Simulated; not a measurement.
# A vibronic line shape, S = 14.3

A model of a colour centre with displaced harmonic modes; the modes are chosen for illustration and stand for no material. The left panel shows one vibration and how strongly an electronic transition excites it, the right one the spectrum that follows at 4 K. The transition without any vibration lies at 2.949 eV (dashed).

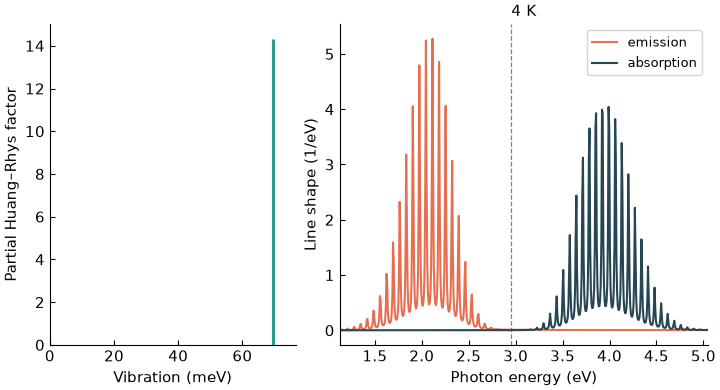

The Huang–Rhys factor is 14.30, the mean number of quanta that the transition leaves behind at low temperature, and the relaxation energy 1.00 eV. At absolute zero the zero-phonon line has a share exp(−14.30) = 6.2 × 10⁻⁷ of the line shape, before the factor of the photon energy that emission and absorption add, so the spectrum is all sideband. Emission peaks at 2.114 eV and absorption at 3.990 eV, on either side of the zero-phonon line.

Values given without a source come from calculations.

The run (sum-sidebands (post-processing)) took 3.5 s on 1 thread of Intel Xeon Platinum 8488C (Sapphire Rapids), shared host.
